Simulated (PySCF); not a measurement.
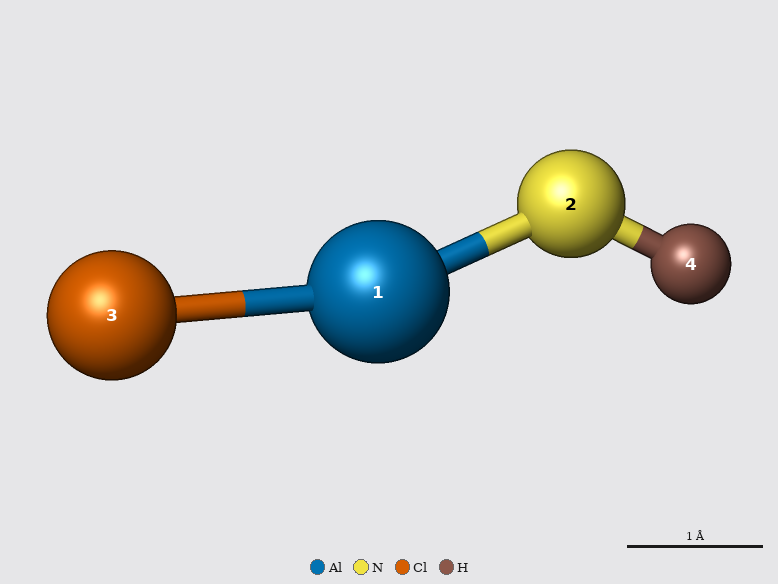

The view is orthographic, and the bar gives the scale. Computed geometry: PBE0-D4/def2-TZVP optimisation. No frequency run is at hand to confirm it as a minimum.

Reconstruct the coordinates (Å) as seen: x to the right, y up, z towards the viewer, origin at the mean of the atomic positions.

```xyz
4
AlClHN
Al  -0.45  -0.17   0.15
N    0.99   0.48  -0.35
Cl  -2.43  -0.35   0.72
H    1.88   0.04  -0.51
```

Timing: the PBE0-D4/def2-TZVP relaxation behind this (4 atoms in its input) took 35 s on 4 threads of Arm Neoverse V2. The host was shared with other jobs, which can slow a run.
